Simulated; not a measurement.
# Manganese, simple cubic under PBEsol: ground state and equation of state

The plan for manganese in the simple cubic structure: relax it, solve it on a dense k-mesh, then scale the cell to 7 volumes from 88 to 112 % of the relaxed one and try a fit of the equation of state. The start is ferromagnetic. The k-meshes are 13×13×13 for the relaxation; 23×23×23 for the dense run; 16×16×16 for the volumes.

Method: DFT PBEsol, plane waves (420 eV) with PAW, scalar-relativistic; the PAW data stem from PBE, with regenerated cores.

## 1. The structure to begin with

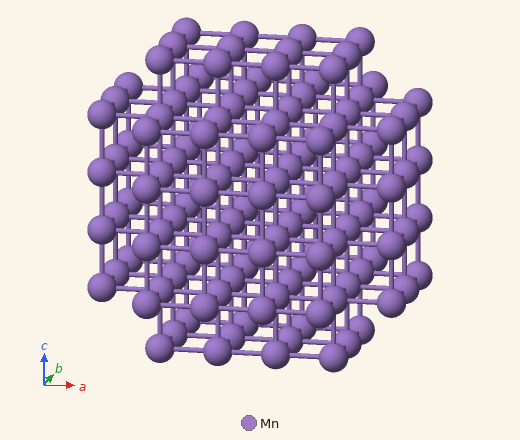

Start, viewed slightly off an axis; manganese light purple. 3×2×3 cells are drawn. Any atoms on the faces are drawn again on the opposite ones, and bonded neighbours outside are added.

As a file:

```xyz
1
Lattice="2.3325 0.0000 0.0000 0.0000 2.3325 0.0000 0.0000 0.0000 2.3325" Properties=species:S:1:pos:R:3 pbc="T T T"
Mn    0.0000    0.0000    0.0000
```

Starting moments (μB): +3.

## 2. Geometry optimisation

input.yaml

```yaml
crystal:
  lattice:
    - [2.3324620846, 0.0, 0.0]
    - [0.0, 2.3324620846, 0.0]
    - [0.0, 0.0, 2.3324620846]
  atoms:
    - { symbol: Mn, position: [0.0, 0.0, 0.0], spin: 3.0 }
hamiltonian:
  xc: pbesol
  pseudopotentials:
    kind: paw
    paw:
      Mn: "pseudopotentials/Mn.paw"
basis:
  ecutwfc: 420
  fft_grid_basis: typed
kpoints:
  mp_grid: { grid: [13, 13, 13], shift: [0, 0, 0] }
magnetization:
  spin_polarized: true
scf:
  occupations: { method: fermi_dirac, width: 0.05 }
relax:
  max_steps: 60
  f_tol: 0.01
  cell: {}
```

The run is started by

```bash
$ dft run input.yaml --threads 2 --pin off --max-ram 5120MiB --backend cpu --events-out ev --progress --plain --runs-dir out
```

The log of the run:

```text
Warning: <dir> the record states the generating functional pbe (its physics header spells it `PBE`), which answers neither for hamiltonian.xc's functional nor for the pbesol family's — results may be inconsistent (PPs are generated against a specific XC)
Warning: RAYON_NUM_THREADS=2 ignored (pool sized by the plan → 2); use --threads N
Engine: dft, aarch64-unknown-linux-gnu
Pseudopotentials: kind: paw
Pseudopotential: Mn, paw, valence charge 15, recommended cutoff 420 eV (normal), <dir>
Functional definition: PBEsol
  exchange = pbesol_x
  correlation = pbesol_c
Crystal: 1 atoms, lattice volume = 12.689 Å³
Basis set: ecut = 420 eV, 251 PW (Γ), exchange–correlation on 32×32×32 points (8 copies of the dense FFT grid, shifted against one another)
Bands: 13, of which v1, the nominal top of the filled ones, is band 8 counted from 1 (7 counted from 0)
Symmetry: 48 space group operations
Space group: Pm-3m (ITA 221), of the structure as read, at distance tolerance 2.3e-5 Å
Magnetic group: BNS 221.92 (UNI 1594), of the structure as read, at distance tolerance 2.3e-5 Å
k-points: 84 of 2197
Non-local potential: Mn, projectors of the file, l = 0: 3, l = 1: 2, l = 2: 3, l = 3: 1
PAW form: soft (Blöchl's): semilocal exchange-correlation on the pseudo side does not see the compensation charge
PAW frozen core: Mn, regenerated for the run's functional, and the local potential with it (the file was generated under x = pbe(κ = 0.804, μ = 0.2195149727645171), c = pbe(β = 0.06672455060314922))
PAW one-centre angular grid: Mn, 590 points (default); XC on 64 Gauss nodes
Initial density: superposition of atomic densities (chi_scale 0.1, normalization cell)
Starting moments: Σ|m| = 3 μB on 1 of 1 site
Initial wavefunctions: pseudopotential atomic-orbital guess
Functional: x = pbesol(κ = 0.804, μ = 0.12345679012345678), c = pbesol(β = 0.046)
SCF iter   1: F=—  HF=-3866.650173 eV  |F-HF|=—  |Δ(HF+E_count)|=         —  Δρ=9.86e-2 (↑9.86e-2 ↓3.50e-2)  dr2=9.28e-1  dr2_m=3.32e-1  M=2.364 μB ∫|m|=2.378 μB  β_m=0.30  ethr=3.10e-3  ⟨swp⟩=3.8  Hψ=10021  notcnv=0
Mixer restart at iter 1: flushing history
preconditioner: auto → none  [metal: Δε(μ)=0.010 eV  Ē_g=11.267 eV  σ=0.050 eV  W_gap=0.05  n_scr=6 (ndim 8)  ℏωp=27.6 eV  f_vac=0.000  D(μ)=1.98/eV (n_scr^D=26)  sad-step TF]
SCF iter   2: F=—  HF=-3866.482973 eV  |F-HF|=—  |Δ(HF+E_count)|=   1.67e-1  Δρ=4.16e-2 (↑4.16e-2 ↓3.12e-2)  dr2=6.84e-2  dr2_m=1.31e-1  M=2.360 μB ∫|m|=2.377 μB  β_m=0.40  ethr=3.10e-3  ⟨swp⟩=2.2  Hψ=4273  notcnv=0  defer=146
SCF iter   3: F=—  HF=-3868.258796 eV  |F-HF|=—  |Δ(HF+E_count)|=         —  Δρ=2.48e-1 (↑2.48e-1 ↓1.87e-1)  dr2=4.47e-1  dr2_m=5.44e0  M=0.462 μB ∫|m|=0.468 μB  β_m=1.00  ethr=4.56e-4  ⟨swp⟩=2.0  Hψ=2843  notcnv=0  defer=147
Mixer restart at iter 3: flushing history
SCF iter   4: F=—  HF=-3869.203533 eV  |F-HF|=—  |Δ(HF+E_count)|=   9.45e-1  Δρ=2.36e-1 (↑2.36e-1 ↓4.06e-2)  dr2=4.98e0  dr2_m=1.68e0  M=1.464 μB ∫|m|=1.491 μB  β_m=0.40  ethr=3.33e-4  ⟨swp⟩=4.0  Hψ=6084  notcnv=0  defer=147
SCF iter   5: F=—  HF=-3868.110725 eV  |F-HF|=—  |Δ(HF+E_count)|=    1.09e0  Δρ=9.11e-2 (↑9.11e-2 ↓2.07e-2)  dr2=8.57e-1  dr2_m=1.91e-1  M=0.513 μB ∫|m|=0.523 μB  β_m=0.34  ethr=3.33e-4  ⟨swp⟩=3.9  Hψ=7028  notcnv=0  defer=81
SCF iter   6: F=—  HF=-3867.725141 eV  |F-HF|=—  |Δ(HF+E_count)|=   3.86e-1  Δρ=1.26e-2 (↑9.11e-3 ↓1.26e-2)  dr2=5.71e-3  dr2_m=1.25e-2  M=0.667 μB ∫|m|=0.680 μB  β_m=0.34  ethr=3.33e-4  ⟨swp⟩=3.0  Hψ=6156  notcnv=0  defer=61
SCF iter   7: F=—  HF=-3867.731695 eV  |F-HF|=—  |Δ(HF+E_count)|=   6.55e-3  Δρ=1.13e-2 (↑8.69e-3 ↓1.13e-2)  dr2=3.40e-3  dr2_m=1.08e-2  M=0.654 μB ∫|m|=0.667 μB  β_m=0.67  ethr=3.81e-5  ⟨swp⟩=1.2  Hψ=2630  notcnv=0  defer=56
SCF iter   8: F=—  HF=-3867.746842 eV  |F-HF|=—  |Δ(HF+E_count)|=   1.51e-2  Δρ=5.57e-3 (↑5.57e-3 ↓5.24e-3)  dr2=9.05e-6  dr2_m=3.39e-3  M=0.594 μB ∫|m|=0.606 μB  β_m=0.83  ethr=2.27e-5  ⟨swp⟩=2.2  Hψ=3395  notcnv=0  defer=56
SCF iter   9: F=—  HF=-3867.746859 eV  |F-HF|=—  |Δ(HF+E_count)|=   1.64e-5  Δρ=4.33e-3 (↑4.33e-3 ↓4.04e-3)  dr2=6.42e-6  dr2_m=2.04e-3  M=0.582 μB ∫|m|=0.594 μB  β_m=0.92  ethr=6.03e-8  ⟨swp⟩=2.0  Hψ=3347  notcnv=0  defer=56
SCF iter  10: F=—  HF=-3867.746727 eV  |F-HF|=—  |Δ(HF+E_count)|=   1.32e-4  Δρ=2.55e-3 (↑2.55e-3 ↓1.61e-3)  dr2=8.75e-5  dr2_m=4.98e-4  M=0.561 μB ∫|m|=0.573 μB  β_m=0.96  ethr=4.28e-8  ⟨swp⟩=2.1  Hψ=3540  notcnv=0  defer=56
SCF iter  11: F=—  HF=-3867.746681 eV  |F-HF|=—  |Δ(HF+E_count)|=   4.54e-5  Δρ=7.06e-4 (↑7.06e-4 ↓5.12e-4)  dr2=3.59e-6  dr2_m=4.30e-5  M=0.553 μB ∫|m|=0.564 μB  β_m=0.98  ethr=4.28e-8  ⟨swp⟩=2.1  Hψ=3494  notcnv=0  defer=56
SCF iter  12: F=—  HF=-3867.746679 eV  |F-HF|=—  |Δ(HF+E_count)|=   2.66e-6  Δρ=3.90e-5 (↑3.90e-5 ↓2.51e-5)  dr2=1.57e-8  dr2_m=1.19e-7  M=0.549 μB ∫|m|=0.560 μB  β_m=0.99  ethr=2.39e-8  ⟨swp⟩=1.6  Hψ=2787  notcnv=0  defer=56
SCF iter  13: F=—  HF=-3867.746679 eV  |F-HF|=—  |Δ(HF+E_count)|=   1.76e-8  Δρ=1.05e-6 (↑1.05e-6 ↓7.60e-7)  dr2=3.38e-10  dr2_m=7.15e-12  M=0.549 μB ∫|m|=0.560 μB  β_m=0.99  ethr=1.05e-10  ⟨swp⟩=2.1  Hψ=3267  notcnv=0  defer=56
SCF iter  14: F=-3867.746679 eV  HF=-3867.746679 eV  |F-HF|=5.05e-11  |Δ(HF+E_count)|=  1.72e-10  Δρ=5.16e-7 (↑2.96e-7 ↓5.16e-7)  dr2=5.94e-11  dr2_m=2.09e-12  M=0.549 μB ∫|m|=0.560 μB  ethr=2.25e-12  ⟨swp⟩=1.4  Hψ=6015  notcnv=0
SCF 1 converged in 14 iterations: F = -3867.746679 eV  dr2 = 5.94e-11
relax step   1: F+E_penalty+E_count = -3867.74667870 eV  Δ(F+E_penalty+E_count) = +0.000e0 eV  max|allowed force component| = 0.000e0 eV/Å  Δτ_max = 0.0000 Å  P = -18.311 GPa  Ω = 12.689 Å³  (14 SCF iters, dr2 threshold 1.00e-7 eV, accepted)
[... 20 lines left out ...]
relax step   2: F+E_penalty+E_count = -3867.81282453 eV  Δ(F+E_penalty+E_count) = -6.615e-2 eV  max|allowed force component| = 0.000e0 eV/Å  Δτ_max = 0.0000 Å  P = -8.534 GPa  Ω = 11.922 Å³  energy of the carried Pulay correction = +1.391e-4 eV  (11 SCF iters, dr2 threshold 1.00e-7 eV, accepted)
[... 17 lines left out ...]
relax step   3: F+E_penalty+E_count = -3867.82563855 eV  Δ(F+E_penalty+E_count) = -1.281e-2 eV  max|allowed force component| = 0.000e0 eV/Å  Δτ_max = 0.0000 Å  P = +2.237 GPa  Ω = 11.325 Å³  energy of the carried Pulay correction = +2.535e-4 eV  (12 SCF iters, dr2 threshold 1.00e-7 eV, accepted)
[... 20 lines left out ...]
relax step   4: F+E_penalty+E_count = -3867.82637785 eV  Δ(F+E_penalty+E_count) = -7.393e-4 eV  max|allowed force component| = 0.000e0 eV/Å  Δτ_max = 0.0000 Å  P = -0.163 GPa  Ω = 11.444 Å³  energy of the carried Pulay correction = +2.302e-4 eV  (14 SCF iters, dr2 threshold 1.00e-7 eV, accepted)
[... 13 lines left out ...]
relax step   5: F+E_penalty+E_count = -3867.82638367 eV  Δ(F+E_penalty+E_count) = -5.823e-6 eV  max|allowed force component| = 0.000e0 eV/Å  Δτ_max = 0.0000 Å  P = -0.003 GPa  Ω = 11.436 Å³  energy of the carried Pulay correction = +2.318e-4 eV  (8 SCF iters, dr2 threshold 6.67e-8 eV, accepted)
[... 19 lines left out ...]
relax step   6: F+E_penalty+E_count = -3867.82616482 eV  Δ(F+E_penalty+E_count) = +2.189e-4 eV  max|allowed force component| = 0.000e0 eV/Å  Δτ_max = 0.0000 Å  P = +0.003 GPa  Ω = 11.436 Å³  stress off target by 2.80e-3 GPa  SCF on the basis re-selected at this cell (its energy is not comparable with the rows above)  (14 SCF iters)
basis re-selected at this cell: Δ(F+E_penalty+E_count) = +2.189e-4 eV, ΔP = +0.006 GPa vs the last step (what re-selecting the basis moved, of the pressure what is left beyond the Pulay correction that the steps carried, after the strain that the cell walked since its last selection, with what the two solves' SCF thresholds leave and, on support functions, any second-order correction that the steps lacked; it is no measure of the basis error at this ecutwfc). This SCF's stress stands 2.80e-3 GPa from its target on what of the cell is left free (relax.cell.stress_tol is 5.00e-2 GPa) and its largest allowed force component is 0.00e0 eV/Å (relax.f_tol is 1.00e-2 eV/Å): within both
SCF converged after 14 iterations
Magnetization: 0.2486 μB (7.6243 up, 7.3757 down)
Absolute magnetization: 0.2517 μB (∫|ρ↑−ρ↓|, with the PAW one-centre terms)
Spin contamination: 0.0011 ħ² per cell (⟨S²⟩ above its minimum at these occupations)
Per-site moments (μB) at R_I (Å): [(0.23425106659717948, 0.9293465815612894)]
Free energy (F): -3867.826165 eV
Harris-Foulkes:  -3867.826165 eV  (|F-HF|=9.09e-13)
Internal energy: -3867.812227 eV  (E = F + TS)
E sigma→0 (E₀):  -3867.819196 eV
Entropy (-TS):   -0.013938 eV (-13.938 meV/atom)
Fermi energy:    19.055620 eV
--- Per-component energies (eV) ---
  E_band       = -177.120033
  E_kinetic    = 310.955949
  E_local      = -1707.033964  (includes V_loc(G=0)·N_el)
  E_nonlocal   = 241.350039
  E_hartree    = 710.859104
  E_xc         = -114.705254
  E_vxc        = -147.560100  (∫ρ·V_xc dr)
  E_paw        = -1269.289019  (= ΣΔE_a)
  E_vpaw       = -296.550184  (= ΣTr[D̂ρ^β])
  E_aug_tail   = -0.000009  (compensation charges beyond the density's cutoff)
  E_ewald      = -2040.118723
  E_core_change = 0.169650  (= ΣΔE_core)
  E_smearing   = -0.013938  (= −TS)
  E_closure    = 0.000000  (closes the sum)
  Σ components = -3867.826165   (vs F -3867.826165, Δ=0.00e0)
--- Forces (eV/Å), atoms counted from 1 ---
  atom   1  Mn    -0.00000000    -0.00000000    -0.00000000
  max |Σ_I F_I| component: 1.43e-32 eV/Å
--- Stress (GPa, compression-positive) ---
        0.002796      -0.000000      -0.000000
       -0.000000       0.002796      -0.000000
       -0.000000      -0.000000       0.002796
  P = ⅓ Tr σ = 0.0028 GPa (0.028 kbar)
--- Relaxed structure (5 steps of the walk, 5 accepted, 1 SCFs on fresh bases) ---
  F+E_penalty+E_count = -3867.82616482 eV   max|allowed force component| = 0.000e0 eV/Å   (the final SCF, on the basis selected at the relaxed cell)
  cell:  # Å, volume = 11.4357 Å³
    - [2.25296140984555, -1.1555579666323415e-33, -8.9876730738071e-34]
    - [-1.1555579666323415e-33, 2.25296140984555, 1.0271626370065257e-33]
    - [-7.7037197775489426e-34, 1.0271626370065257e-33, 2.25296140984555]
  atoms:
    - { symbol: Mn, position: [0.0, 0.0, 0.0] }
```

It took 6.8 s on 2 threads of Arm Neoverse V2, shared host; peak memory 0.27 GiB.

Relaxation path:

| step | energy change (meV/atom) | largest force (eV/Å) | pressure (GPa) | volume (Å³/atom) |
| --- | --- | --- | --- | --- |
| 1 | 0.00 | 0.0000 | -18.31 | 12.689 |
| 2 | -66.15 | 0.0000 | -8.53 | 11.922 |
| 3 | -78.96 | 0.0000 | 2.24 | 11.325 |
| 4 | -79.70 | 0.0000 | -0.16 | 11.444 |
| 5 | -79.70 | 0.0000 | 0.00 | 11.436 |
| 6 | -79.49 | 0.0000 | 0.00 | 11.436 |

Steps that repeat a cell are solved on a basis chosen anew, so their changes of energy are no gain of the relaxation.

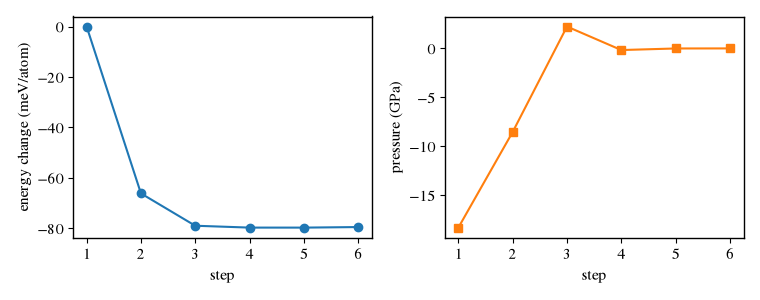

Energy and pressure over the accepted steps.

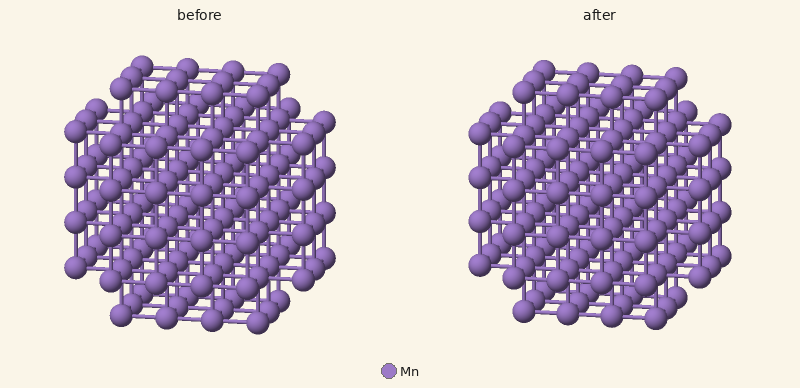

The structure before (left) and after (right), drawn at the same scale. The cells drawn are those of the first picture.

Changes in the cell that was computed:

|  | before | after | change |
| --- | --- | --- | --- |
| a (Å) | 2.332 | 2.253 | -3.4 % |
| b (Å) | 2.332 | 2.253 | -3.4 % |
| c (Å) | 2.332 | 2.253 | -3.4 % |
| volume (Å³/atom) | 12.689 | 11.436 | -9.9 % |
| shortest distance (Å) | 2.332 | 2.253 | -3.4 % |
| space group (spins left aside) | Pm-3m | Pm-3m | same |

## 3. Single point on a dense mesh

input.yaml

```yaml
crystal:
  lattice:
    - [2.2529614098, 0.0, 0.0]
    - [0.0, 2.2529614098, 0.0]
    - [0.0, 0.0, 2.2529614098]
  atoms:
    - { symbol: Mn, position: [0.0, 0.0, 0.0], spin: 0.234 }
hamiltonian:
  xc: pbesol
  pseudopotentials:
    kind: paw
    paw:
      Mn: "pseudopotentials/Mn.paw"
basis:
  ecutwfc: 420
  fft_grid_basis: typed
kpoints:
  mp_grid: { grid: [23, 23, 23], shift: [0, 0, 0] }
magnetization:
  spin_polarized: true
scf:
  occupations: { method: fermi_dirac, width: 0.05 }
```

The run is started by

```bash
$ dft run input.yaml --threads 2 --pin off --max-ram 5120MiB --backend cpu --events-out ev --progress --plain --runs-dir out
```

The log of the run, cut to the lines that bear on the results:

```text
Warning: <dir> the record states the generating functional pbe (its physics header spells it `PBE`), which answers neither for hamiltonian.xc's functional nor for the pbesol family's — results may be inconsistent (PPs are generated against a specific XC)
Warning: RAYON_NUM_THREADS=2 ignored (pool sized by the plan → 2); use --threads N
[...]
[... 3 set-up lines as earlier in the session ...]
[...]
Crystal: 1 atoms, lattice volume = 11.436 Å³
Basis set: ecut = 420 eV, 251 PW (Γ)
Bands: 12, of which v1, the nominal top of the filled ones, is band 8 counted from 1 (7 counted from 0)
[... 1 set-up line as earlier in the session ...]
[...]
WARN: the starting moments were not kept: the SCF closed with an absolute magnetisation of 1.9e-6 μB, where they sum to 0.234 μB in size (1 site). That is at most 0.1 of that sum. Measured as dr2_m measures the in/out step, that magnetisation stands 4.9e-12 eV from none, at or under the [...]
SCF converged after 12 iterations
Magnetization: -0.0000 μB (7.5000 up, 7.5000 down)
Absolute magnetization: 0.0000 μB (∫|ρ↑−ρ↓|, with the PAW one-centre terms)
Spin contamination: 0.0000 ħ² per cell (⟨S²⟩ above its minimum at these occupations)
Per-site moments (μB) at R_I (Å): [(-1.7807480639602594e-6, 0.9293465815425)]
Free energy (F): -3867.827848 eV
[...]
E sigma→0 (E₀):  -3867.820548 eV
Entropy (-TS):   -0.014601 eV (-14.601 meV/atom)
Fermi energy:    19.066410 eV
[...]
```

It took 11 s on 2 threads of Arm Neoverse V2, shared host; peak memory 0.36 GiB.

## 4. The cell scaled to 88 % of its volume

input.yaml

```yaml
crystal:
  lattice:
    - [2.1589768073, 0.0, 0.0]
    - [0.0, 2.1589768073, 0.0]
    - [0.0, 0.0, 2.1589768073]
  atoms:
    - { symbol: Mn, position: [0.0, 0.0, 0.0], spin: 0.234 }
hamiltonian:
  xc: pbesol
  pseudopotentials:
    kind: paw
    paw:
      Mn: "pseudopotentials/Mn.paw"
basis:
  ecutwfc: 420
  fft_grid_basis: typed
kpoints:
  mp_grid: { grid: [16, 16, 16], shift: [0, 0, 0] }
magnetization:
  spin_polarized: true
scf:
  occupations: { method: fermi_dirac, width: 0.05 }
  lower_state_search: "off"
output:
  stress: true
```

The run is started by

```bash
$ dft run input.yaml --threads 2 --pin off --max-ram 5120MiB --backend cpu --events-out ev --progress --plain --runs-dir out
```

The log of the run, cut to the lines that bear on the results:

```text
Warning: <dir> the record states the generating functional pbe (its physics header spells it `PBE`), which answers neither for hamiltonian.xc's functional nor for the pbesol family's — results may be inconsistent (PPs are generated against a specific XC)
Warning: RAYON_NUM_THREADS=2 ignored (pool sized by the plan → 2); use --threads N
[...]
[... 3 set-up lines as earlier in the session ...]
[...]
Crystal: 1 atoms, lattice volume = 10.063 Å³
Basis set: ecut = 420 eV, 203 PW (Γ)
Bands: 12, of which v1, the nominal top of the filled ones, is band 8 counted from 1 (7 counted from 0)
[... 1 set-up line as earlier in the session ...]
[...]
WARN: the starting moments were not kept: the SCF closed with an absolute magnetisation of 8.4e-6 μB, where they sum to 0.234 μB in size (1 site). That is at most 0.1 of that sum. Measured as dr2_m measures the in/out step, that magnetisation stands 9.9e-11 eV from none, at or under the [...]
SCF converged after 21 iterations
Magnetization: -0.0000 μB (7.5000 up, 7.5000 down)
Absolute magnetization: 0.0000 μB (∫|ρ↑−ρ↓|, with the PAW one-centre terms)
Spin contamination: 0.0000 ħ² per cell (⟨S²⟩ above its minimum at these occupations)
Per-site moments (μB) at R_I (Å): [(-7.729687864769959e-6, 0.8905779330112501)]
Free energy (F): -3867.677566 eV
[...]
E sigma→0 (E₀):  -3867.671171 eV
Entropy (-TS):   -0.012790 eV (-12.790 meV/atom)
Fermi energy:    22.202801 eV
[...]
--- Stress (GPa, compression-positive) ---
       38.804892       0.000000       0.000000
        0.000000      38.804892       0.000000
        0.000000       0.000000      38.804892
  P = ⅓ Tr σ = 38.8049 GPa (388.049 kbar)
```

Run time: 3.1 s. Hardware: 2 threads of Arm Neoverse V2, shared host; peak memory 0.26 GiB.

## 5. The cell scaled to 92 % of its volume

Edit input.yaml of step 4 so:

```diff
@@ -2,5 +2,5 @@
   lattice:
-    - [2.1589768073, 0.0, 0.0]
-    - [0.0, 2.1589768073, 0.0]
-    - [0.0, 0.0, 2.1589768073]
+    - [2.1912050931, 0.0, 0.0]
+    - [0.0, 2.1912050931, 0.0]
+    - [0.0, 0.0, 2.1912050931]
   atoms:
```

The run is started by

```bash
$ dft run input.yaml --threads 2 --pin off --max-ram 5120MiB --backend cpu --events-out ev --progress --plain --runs-dir out
```

The log of the run, cut to the lines that bear on the results:

```text
Warning: <dir> the record states the generating functional pbe (its physics header spells it `PBE`), which answers neither for hamiltonian.xc's functional nor for the pbesol family's — results may be inconsistent (PPs are generated against a specific XC)
Warning: RAYON_NUM_THREADS=2 ignored (pool sized by the plan → 2); use --threads N
[...]
[... 3 set-up lines as earlier in the session ...]
[...]
Crystal: 1 atoms, lattice volume = 10.521 Å³
Basis set: ecut = 420 eV, 203 PW (Γ)
Bands: 12, of which v1, the nominal top of the filled ones, is band 8 counted from 1 (7 counted from 0)
[... 1 set-up line as earlier in the session ...]
[...]
WARN: the starting moments were not kept: the SCF closed with an absolute magnetisation of 4.5e-6 μB, where they sum to 0.234 μB in size (1 site). That is at most 0.1 of that sum. Measured as dr2_m measures the in/out step, that magnetisation stands 3.0e-11 eV from none, at or under the [...]
SCF converged after 23 iterations
Magnetization: 0.0000 μB (7.5000 up, 7.5000 down)
Absolute magnetization: 0.0000 μB (∫|ρ↑−ρ↓|, with the PAW one-centre terms)
Spin contamination: 0.0000 ħ² per cell (⟨S²⟩ above its minimum at these occupations)
Per-site moments (μB) at R_I (Å): [(4.2168357795639896e-6, 0.9038721009037498)]
Free energy (F): -3867.764834 eV
[...]
E sigma→0 (E₀):  -3867.757879 eV
Entropy (-TS):   -0.013910 eV (-13.910 meV/atom)
Fermi energy:    21.073240 eV
[...]
--- Stress (GPa, compression-positive) ---
       22.899629      -0.000000       0.000000
       -0.000000      22.899629      -0.000000
        0.000000       0.000000      22.899629
  P = ⅓ Tr σ = 22.8996 GPa (228.996 kbar)
```

Wall time 3.3 s (2 threads of Arm Neoverse V2, shared host); peak memory 0.26 GiB.

[end of part 1 of 2]
